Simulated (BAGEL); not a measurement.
# RI-MP2/def2-SVPD (density fitting with qzvpp-jkfit) run of C2H3FO (SMILES FC1CO1)

What is the energy change on altering one bond length of C2H3FO at RI-MP2/def2-SVPD (density fitting with qzvpp-jkfit)? 

The results are computed with BAGEL 1.2.2.

6 further runs of the same task are left out: 5 that didn't finish, 1 set aside as unsound or not needed.

**1. The structure to begin with**

The species is C2H3FO (7 atoms), meant as a singlet with charge 0. As SMILES, `FC1CO1`. The shape is that of a PBE0-D4/def2-TZVP optimisation.

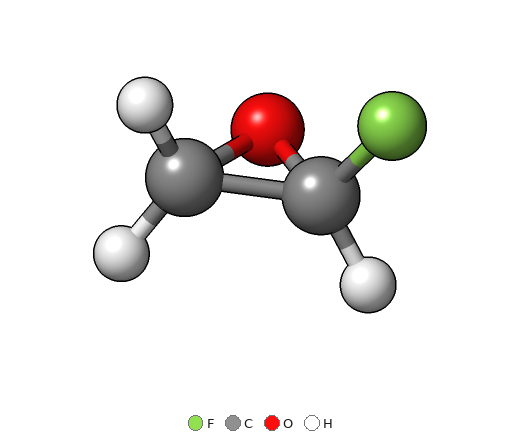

Viewed from a chosen angle; fluorine green, carbon grey, oxygen red, hydrogen white.

**2. A single-point energy at RI-MP2/def2-SVPD (density fitting with qzvpp-jkfit)**

The input, input.json:

```json
{ "bagel" : [

{
  "title" : "molecule",
  "basis" : "def2-svpd.json",
  "df_basis" : "qzvpp-jkfit",
  "angstrom" : true,
  "geometry" : [
    { "atom" : "F", "xyz" : [   -1.230100,   -1.269700,   -0.057100 ] },
    { "atom" : "C", "xyz" : [   -0.627800,   -0.077500,   -0.262000 ] },
    { "atom" : "C", "xyz" : [    0.671400,    0.163600,    0.333400 ] },
    { "atom" : "O", "xyz" : [    0.484900,   -0.107900,   -1.067700 ] },
    { "atom" : "H", "xyz" : [   -1.366000,    0.696000,   -0.457000 ] },
    { "atom" : "H", "xyz" : [    0.995700,    1.172200,    0.572500 ] },
    { "atom" : "H", "xyz" : [    1.133100,   -0.644700,    0.892200 ] }
  ]
},
{
  "title" : "hf"
},
{
  "title" : "mp2",
  "ncore" : 4
}

]}
```

The basis set def2-SVPD is read from a file made from the Basis Set Exchange's data (not shown).

Run with:

```
BAGEL_NUM_THREADS=1 BAGEL input.json > input.out
```

Output:

```text
* using 1 threads per process

  ===============================================================
  ===============================================================

  *** Geometry ***

  { "atom" : "F", "xyz" : [     -2.324552,     -2.399385,     -0.107903 ] },
  { "atom" : "C", "xyz" : [     -1.186370,     -0.146454,     -0.495108 ] },
  { "atom" : "C", "xyz" : [      1.268762,      0.309159,      0.630035 ] },
  { "atom" : "O", "xyz" : [      0.916328,     -0.203901,     -2.017661 ] },
  { "atom" : "H", "xyz" : [     -2.581366,      1.315249,     -0.863605 ] },
  { "atom" : "H", "xyz" : [      1.881600,      2.215137,      1.081868 ] },
  { "atom" : "H", "xyz" : [      2.141249,     -1.218306,      1.686014 ] },

  Number of auxiliary basis functions:      358

  Since a DF basis is specified, we compute 2- and 3-index integrals:
    o Being stored without compression. Storage requirement is 0.035 GB

  Number of basis functions:      110
  Number of electrons      :       32

    * METHOD: MOLECULE                             0.13

  *** RHF ***

  === Nuclear Repulsion ===
   124.0947693022

      * DIIS with orbital gradients will be used.

  === RHF iteration (def2-svpd.json) ===
      0       -251.29086253          0.01953342           0.05
      1       -251.45171167          0.01403272           0.04
      2       -251.54403980          0.00170532           0.05
      3       -251.54601906          0.00058337           0.04
      4       -251.54619740          0.00014461           0.04
      5       -251.54621576          0.00006274           0.04
      6       -251.54621893          0.00002510           0.05
      7       -251.54621957          0.00000361           0.05
      8       -251.54621958          0.00000110           0.04
      9       -251.54621958          0.00000063           0.05
     10       -251.54621958          0.00000015           0.05
     11       -251.54621958          0.00000008           0.05
     12       -251.54621958          0.00000002           0.05
     13       -251.54621958          0.00000001           0.05
    * SCF iteration converged.

    * Permanent dipole moment:
           (   -0.082298,    -0.761634,    -0.704180) a.u.

    * METHOD: HF                                   0.75

  *** RHF ***

  === Nuclear Repulsion ===
   124.0947693022

      * DIIS with orbital gradients will be used.

  === RHF iteration (def2-svpd.json) ===
      0       -251.54621958          0.00000000           0.04
    * SCF iteration converged.

    * Permanent dipole moment:
           (   -0.082297,    -0.761634,    -0.704181) a.u.

  === DF-MP2 calculation ===

    * freezing 4 orbitals
    * 3-index integral transformation done
    * assembly done

      MP2 correlation energy:   -0.6635801306      0.05

      MP2 total energy:       -252.2097997141

    * METHOD: MP2                                  0.15

  ===============================================================
```

Wall time 1.2 s (1 thread of Arm Neoverse V2, shared host); peak memory 0.11 GiB.

**3. The distorted shape at the same level**

The input, mp2.json:

```json
{ "bagel": [

{
  "title": "molecule",
  "basis": "def2-svpd.json",
  "df_basis": "qzvpp-jkfit",
  "angstrom": true,
  "geometry": [
    { "atom": "F", "xyz": [      -1.711943,      -2.223467,       0.106821 ] },
    { "atom": "C", "xyz": [      -0.627800,      -0.077500,      -0.262000 ] },
    { "atom": "C", "xyz": [       0.671400,       0.163600,       0.333400 ] },
    { "atom": "O", "xyz": [       0.484900,      -0.107900,      -1.067700 ] },
    { "atom": "H", "xyz": [      -1.366000,       0.696000,      -0.457000 ] },
    { "atom": "H", "xyz": [       0.995700,       1.172200,       0.572500 ] },
    { "atom": "H", "xyz": [       1.133100,      -0.644700,       0.892200 ] }
  ]
},

{
  "title": "hf"
},

{
  "title": "mp2",
  "ncore": 4
}

]}
```

The basis set def2-SVPD is read from a file made from the Basis Set Exchange's data (not shown).

Run with:

```
BAGEL_NUM_THREADS=1 BAGEL mp2.json > mp2.out
```

Output:

```text
* using 1 threads per process

  ===============================================================
  ===============================================================

  *** Geometry ***

  { "atom" : "F", "xyz" : [     -3.235103,     -4.201744,      0.201862 ] },
  { "atom" : "C", "xyz" : [     -1.186370,     -0.146454,     -0.495108 ] },
  { "atom" : "C", "xyz" : [      1.268762,      0.309159,      0.630035 ] },
  { "atom" : "O", "xyz" : [      0.916328,     -0.203901,     -2.017661 ] },
  { "atom" : "H", "xyz" : [     -2.581366,      1.315249,     -0.863605 ] },
  { "atom" : "H", "xyz" : [      1.881600,      2.215137,      1.081868 ] },
  { "atom" : "H", "xyz" : [      2.141249,     -1.218306,      1.686014 ] },

  Number of auxiliary basis functions:      358

  Since a DF basis is specified, we compute 2- and 3-index integrals:
    o Being stored without compression. Storage requirement is 0.035 GB

  Number of basis functions:      110
  Number of electrons      :       32

    * METHOD: MOLECULE                             0.13

  *** RHF ***

  === Nuclear Repulsion ===
   104.9369094952

      * DIIS with orbital gradients will be used.

  === RHF iteration (def2-svpd.json) ===
      0       -250.92850257          0.02349370           0.05
      1       -250.60059600          0.03666660           0.05
      2       -251.34123468          0.00501835           0.05
      3       -251.35226649          0.00223022           0.05
      4       -251.35545642          0.00063212           0.05
      5       -251.35578366          0.00020164           0.05
      6       -251.35584396          0.00008410           0.05
      7       -251.35585871          0.00002899           0.05
      8       -251.35586017          0.00001906           0.05
      9       -251.35586060          0.00000702           0.05
     10       -251.35586071          0.00000338           0.05
     11       -251.35586072          0.00000150           0.05
     12       -251.35586072          0.00000081           0.05
     13       -251.35586072          0.00000043           0.04
     14       -251.35586073          0.00000019           0.04
     15       -251.35586073          0.00000014           0.04
     16       -251.35586073          0.00000007           0.04
     17       -251.35586073          0.00000004           0.04
     18       -251.35586073          0.00000002           0.04
     19       -251.35586073          0.00000001           0.04
    * SCF iteration converged.

    * Permanent dipole moment:
           (   -1.615907,    -2.973662,    -0.320192) a.u.

    * METHOD: HF                                   1.07

  *** RHF ***

  === Nuclear Repulsion ===
   104.9369094952

      * DIIS with orbital gradients will be used.

  === RHF iteration (def2-svpd.json) ===
      0       -251.35586073          0.00000001           0.04
    * SCF iteration converged.

    * Permanent dipole moment:
           (   -1.615908,    -2.973663,    -0.320191) a.u.

  === DF-MP2 calculation ===

    * freezing 4 orbitals
    * 3-index integral transformation done
    * assembly done

      MP2 correlation energy:   -0.7025951156      0.05

      MP2 total energy:       -252.0584558407

    * METHOD: MP2                                  0.15

  ===============================================================
```

It took 1.5 s on 1 thread of Arm Neoverse V2, shared host; peak memory 0.11 GiB.

**4. Results**

Level: RI-MP2/def2-SVPD (density fitting with qzvpp-jkfit), 4 core orbitals frozen.

```
                                                         quantity          value
                                        first shape: total energy  -252.20980 Eh
         first shape: correlation energy (4 core orbitals frozen)     -663.6 mEh
                                    distorted shape: total energy  -252.05846 Eh
     distorted shape: correlation energy (4 core orbitals frozen)     -702.6 mEh
energy change with the F1–C2 bond stretched from 1.351 to 2.432 Å       4.118 eV
```

**Reading.** One bond (distorted shape) is far stretched, which a spin-restricted single reference describes badly; perturbation theory on it can break down and give far too much correlation. With the F1–C2 bond stretched from 1.351 to 2.432 Å the energy rises by 4.12 eV (95 kcal/mol). The first shape isn't relaxed at this level, so the change isn't measured from a minimum. A restricted reference can't describe the breaking bond well at this length.
